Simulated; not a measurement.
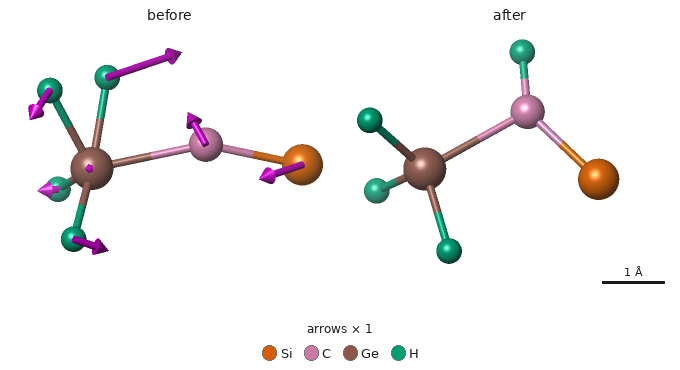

The structure of CH4GeSi before (left) and after (right) a relaxation, at one scale. The purple arrows give the displacements, at their true length.

A ball-and-stick model, seen face on.

Method: RKS PBE-D4/def2-SVP.

The input:
```yaml
crystal:
  periodic: [false, false, false]
  atoms:
    - {symbol: Si, position_ang: [-1.070610, -1.955059, -0.406461]}
    - {symbol: C, position_ang: [-0.464247, -0.517366, 0.099782]}
    - {symbol: Ge, position_ang: [0.698881, 0.991650, 0.025423]}
    - {symbol: H, position_ang: [0.152352, 0.784800, 1.417766]}
    - {symbol: H, position_ang: [0.499881, 1.794223, -1.271092]}
    - {symbol: H, position_ang: [0.328768, 1.879556, 1.226436]}
    - {symbol: H, position_ang: [2.173524, 0.572967, 0.146920]}
basis:
  gaussian: {orbitals: def2-SVP}
hamiltonian: {xc: pbe, dispersion: d4}
relax: {f_tol: 0.03, max_steps: 250}
```

Command:
```bash
dft run in.yaml --threads 2 --pin off --events-out ev --progress --plain --max-ram 4352MiB
```

> Describe what moved and what it gained.

H4 moves most after the best rigid fit: 1.52 Å. By element the largest moves are H 1.52 Å, Si 0.98 Å, C 0.68 Å, Ge 0.12 Å. Among the contacts that change: Ge3–H4 1.510 → 2.646 Å, C2–H4 1.953 → 1.101 Å, Si1–C2 1.640 → 1.720 Å, C2–Ge3 1.907 → 1.965 Å. New bonds form: C2–H4 (1.95 → 1.10 Å). Bonds break: Ge3–H4 (1.51 → 2.65 Å). Among the angles between lasting bonds that change: Si1–C2–Ge3 155.1° → 101.7°, C2–Ge3–H6 106.2° → 112.2°, C2–Ge3–H5 111.5° → 106.2°. Among other motions, groups turn about C2–Ge3 by about 60°. Over 18 geometry steps the energy falls by 98.7 kcal/mol. Largest force component: 4.5 eV/Å at the start, 0.0039 eV/Å at the end.

Run time: the run behind this (7 atoms in its input) took 23 s of wall time on 2 threads of Arm Neoverse V2. The host was shared with other jobs. The program was a development build.
